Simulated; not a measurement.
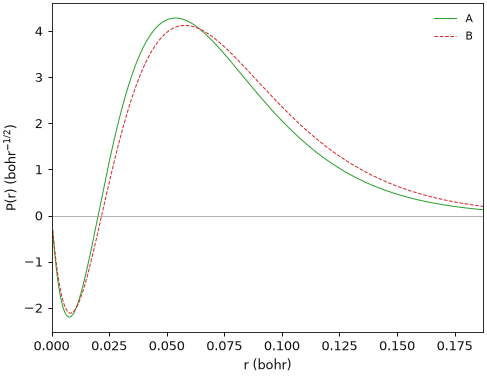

Two nuclei with the same 10 electrons, [Ne], were computed: Fm⁹⁰⁺; Np⁸³⁺. All numbers are computed, not measured: non-relativistic Kohn-Sham, LDA (Slater exchange, Perdew-Wang correlation), spin-polarised, spherical densities, point nucleus (the in-house radial solver).

The plot shows P(r) = r R(r) of the 2s down orbital in both runs.

Question: Which curve belongs to which run?

Answer: A is Fm⁹⁰⁺ (⟨r⟩ = 0.0621 bohr, eigenvalue −29.93 keV); B is Np⁸³⁺ (⟨r⟩ = 0.0670 bohr, eigenvalue −25.63 keV). The larger nuclear charge pulls the orbital in.

Run times: two timed runs behind this needed 0.05 s of wall time each, on one thread (processor not recorded).
